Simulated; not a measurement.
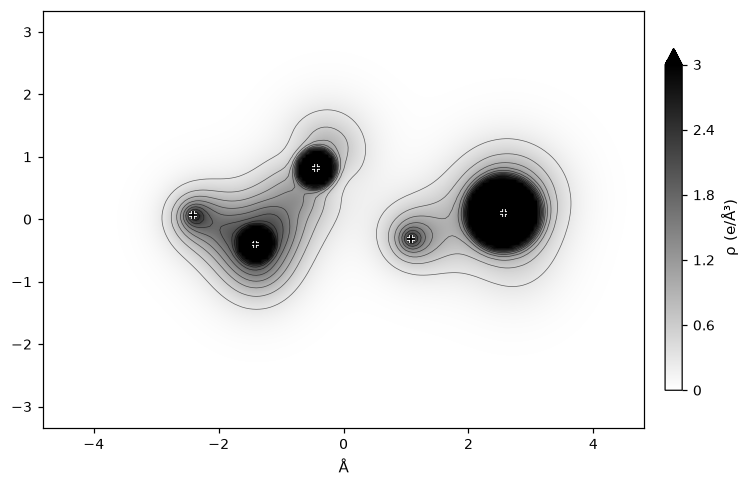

The electron density on a plane through atoms (crosses mark nuclei in the plane).

All numbers below come from RKS PBE0-D4/def2-TZVPP.

Candidates:
A. CH5GeO (charge +1)
B. CH3AlCl2O
C. CH5B···AsH3

Question: Which candidate gave the map?

Answer: Candidate C: CH5B···AsH3 on the plane of atoms B1, C2 and H7, which holds B, C, H and As. B1···H5 (1.90 Å): the density falls to about 0.19 e/Å³ on the way. C–B (1.56 Å): ρ at the midpoint is about 1.4 e/Å³.

Run times: 3 timed runs behind this (PBE0-D4/def2-TZVPP) needed 2.1 to 3.3 s of wall time each, on 2 to 4 threads of Arm Neoverse V1 or Arm Neoverse V2. Shared hosts; development build.
